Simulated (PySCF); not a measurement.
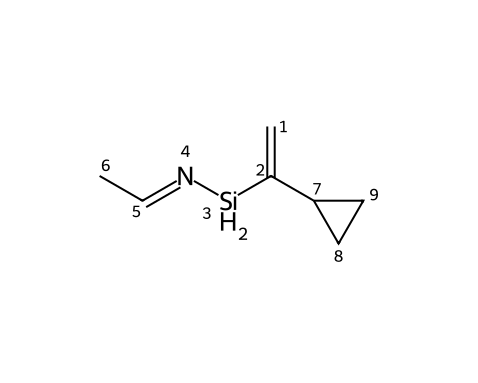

Skeletal drawing with numbered atoms; wedges and dashes mark any stereocentres. The configuration is that of a computed structure (PBE0-D3(BJ)/def2-SVP).

Q: Assign CIP descriptors.

A: N4=C5: E.

Cost: the PBE0-D3(BJ)/def2-SVP geometry optimisation behind this (22 atoms in its input) took 6.8 min (wall time) on one thread of Arm Neoverse N1, with a peak memory of 0.86 GiB. The host was shared with other jobs, which can slow a run.
